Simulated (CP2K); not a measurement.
**Two attempts at BIF2 (difluoroiodoborane)**

Aim: a single-point energy of BIF2 (difluoroiodoborane) at PM6.

The results are computed with CP2K 2026.2.

4 further runs of the same task are left out: 4 set aside as unsound or not needed.

## (1) The molecule

BIF2: 4 atoms, total charge 0, spin state singlet. As SMILES, `FB(F)I`. Geometry: relaxed at GFN2-xTB.

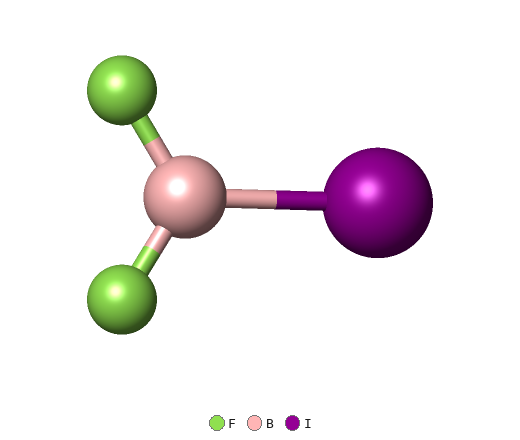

Viewed from a chosen angle; fluorine green, boron pink, iodine purple.

## (2) Try one

Input file molecule.xyz:

```xyz
4

F      0.263590    -1.368240     0.196830
B     -0.102310    -0.121000     0.084240
F     -1.235020     0.208760     0.641380
I      1.073740     1.280490    -0.922450
```

Input file mol.inp:

```
&GLOBAL
    PROJECT mol
    RUN_TYPE SINGLE_POINT
    PRINT_LEVEL MEDIUM
&END GLOBAL

&FORCE_EVAL
    METHOD Quickstep
    &DFT
        &QS
            METHOD PM6
            EPS_DEFAULT 1.0E-10
            &SE
                &COULOMB
                    CUTOFF [angstrom] 50
                    RC_RANGE [angstrom] 0
                &END COULOMB
                &EXCHANGE
                    CUTOFF [angstrom] 50
                    RC_RANGE [angstrom] 0
                &END EXCHANGE
            &END SE
        &END QS
        &POISSON
            PERIODIC NONE
            POISSON_SOLVER ANALYTIC
        &END POISSON
        &SCF
            SCF_GUESS ATOMIC
            EPS_SCF 1.0E-06
            MAX_SCF 100
            ADDED_MOS 4
            &DIAGONALIZATION
                ALGORITHM STANDARD
            &END DIAGONALIZATION
            &MIXING
                METHOD DIRECT_P_MIXING
                ALPHA 0.4
            &END MIXING
        &END SCF
        ! extra output
        &PRINT
            &MOMENTS
                PERIODIC F
                REFERENCE COM
                MAX_MOMENT 1
            &END MOMENTS
            &MO ON
                ENERGIES T
                OCCUPATION_NUMBERS T
                NDIGITS 6
                &EACH
                    QS_SCF 0
                &END EACH
                ADD_LAST NUMERIC
            &END MO
            &HIRSHFELD OFF
            &END HIRSHFELD
        &END PRINT
    &END DFT
    &SUBSYS
        &CELL
            ABC 10.3 10.6 9.6
            PERIODIC NONE
        &END CELL
        &TOPOLOGY
            COORD_FILE_NAME molecule.xyz
            COORD_FILE_FORMAT XYZ
            &CENTER_COORDINATES
            &END CENTER_COORDINATES
        &END TOPOLOGY
    &END SUBSYS
&END FORCE_EVAL
```

On the command line:

```sh
$ OMP_NUM_THREADS=1 cp2k.psmp -i mol.inp > mol.out 2>&1
```

Output:

```text
*******************************************************************************
 *   ___                                                                       *
 *  /   \                                                                      *
 * [ABORT]                                                                     *
 *  \___/               invalid value for enumeration:SINGLE_POINT             *
 *    |                                                                        *
 *  O/|                                                                        *
 * /| |                                                                        *
 * / \                                     input/input_enumeration_types.F:215 *
 *******************************************************************************

 ===== Routine Calling Stack =====

            4 val_create_parsing
            3 section_vals_parse
            2 section_vals_parse
            1 read_input

Program received signal SIGABRT: Process abort signal.

Backtrace for this error:
#0  0x548d3ff3f957 in ???
#1  0x548d607f4cac in __pthread_kill_implementation
#2  0x548d6079bfb7 in raise
#3  0x548d60785d37 in abort
#4  0x548d40612d83 in ???
#5  0x548d40614297 in ???
#6  0x548d40614497 in ???
#7  0x548d4077226f in ???
#8  0x548d4078183b in ???
#9  0x548d4078367b in ???
#10  0x548d407838f7 in ???
#11  0x548d40059807 in ???
#12  0x548d408c4e8b in ???
#13  0x548d408c9d0b in ???
#14  0x548d3ffe0db3 in ???
#15  0x548d3ffdef13 in ???
#16  0x548d60786573 in __libc_start_call_main
#17  0x548d60786657 in __libc_start_main_impl
#18  0x548d3ffdf06f in ???
#19  0xffffffffffffffff in ???
```

Run time: 0.2 s. Hardware: 1 thread of Arm Neoverse V1, shared host.

## (3) What went wrong

The program refused the input.

The telling line is `\___/               invalid value for enumeration:SINGLE_POINT`. Cause: unknown run type.

## (4) Second attempt

molecule.xyz is that of step 2.

Input file job.inp:

```
&GLOBAL
   PROJECT job
   RUN_TYPE ENERGY
   PRINT_LEVEL MEDIUM
&END GLOBAL

&FORCE_EVAL
   METHOD Quickstep
   &DFT
      CHARGE 0
      MULTIPLICITY 1
      # Quickstep
      &QS
         METHOD PM6
         EPS_DEFAULT 1.0E-10
         &SE
            &COULOMB
               CUTOFF [angstrom] 50
               RC_RANGE [angstrom] 0
            &END COULOMB
            &EXCHANGE
               CUTOFF [angstrom] 50
               RC_RANGE [angstrom] 0
            &END EXCHANGE
         &END SE
      &END QS
      &POISSON
         PERIODIC NONE
         POISSON_SOLVER ANALYTIC
      &END POISSON
      &SCF
         SCF_GUESS ATOMIC
         EPS_SCF 1.0E-06
         MAX_SCF 100
         ADDED_MOS 4
         &DIAGONALIZATION
            ALGORITHM STANDARD
         &END DIAGONALIZATION
         &MIXING
            METHOD DIRECT_P_MIXING
            ALPHA 0.4
         &END MIXING
      &END SCF
      &PRINT
         &MOMENTS
            PERIODIC F
            REFERENCE COM
            MAX_MOMENT 1
         &END MOMENTS
         &MO ON
            ENERGIES T
            OCCUPATION_NUMBERS T
            NDIGITS 6
            &EACH
               QS_SCF 0
            &END EACH
            ADD_LAST NUMERIC
         &END MO
         &HIRSHFELD OFF
         &END HIRSHFELD
      &END PRINT
   &END DFT
   &SUBSYS
      # vacuum box
      &CELL
         ABC [angstrom] 10.3 10.6 9.6
         PERIODIC NONE
      &END CELL
      &TOPOLOGY
         COORD_FILE_NAME molecule.xyz
         COORD_FILE_FORMAT XYZ
         &CENTER_COORDINATES
         &END CENTER_COORDINATES
      &END TOPOLOGY
   &END SUBSYS
&END FORCE_EVAL
```

On the command line:

```sh
$ OMP_NUM_THREADS=1 cp2k.psmp -i job.inp > job.out 2>&1
```

Output:

```text
CP2K| version string:                                       CP2K version 2026.2
[...]
 GLOBAL| Method name                                                        CP2K
[...]
 GLOBAL| Run type                                                         ENERGY
[...]
                             - Atoms:                                          4
[...]
                             - Spherical basis functions:                     21
[...]
 Number of electrons:                                                         24
[...]
     1 P_Mix/Diag. 0.40E+00    0.0     0.56924559       -43.2911890801 -4.33E+01
[...]
    18 DIIS/Diag.  0.15E-06    0.0     0.00000052       -45.9367980944 -3.15E-12
  *** SCF run converged in    18 steps ***
  Core-core repulsion energy [eV]:                           1132.49860732800357
  Core Hamiltonian energy [eV]:                             -2093.24860839041185
  Two-electron integral energy [eV]:                         -578.50769005065229
  Electronic energy [eV]:                                   -2382.50245341573782
  Total energy [eV]:                                        -1250.00384608773425
  Atomic reference energy [eV]:                              1242.60991296762677
  Heat of formation [kcal/mol]:                              -170.50816189142986
[...]
 SE_DIPOLE| Moment [Debye]         -0.01365587      -0.02146143       0.03057930
 SE_DIPOLE| Derivative [a.u.]       0.00000000       0.00000000       0.00000000
 ENERGY| Total FORCE_EVAL ( QS ) energy [hartree]            -45.936798094396032
[...]
```

It took 0.26 s on 1 thread of Arm Neoverse V1, shared host.

## (5) What came out

At PM6:

```
         quantity            value
     total energy     -45.93680 Eh
    dipole moment           0.04 D
      HOMO energy        -10.35 eV
      LUMO energy         -2.02 eV
    HOMO–LUMO gap          8.33 eV
heat of formation  -170.5 kcal/mol
```
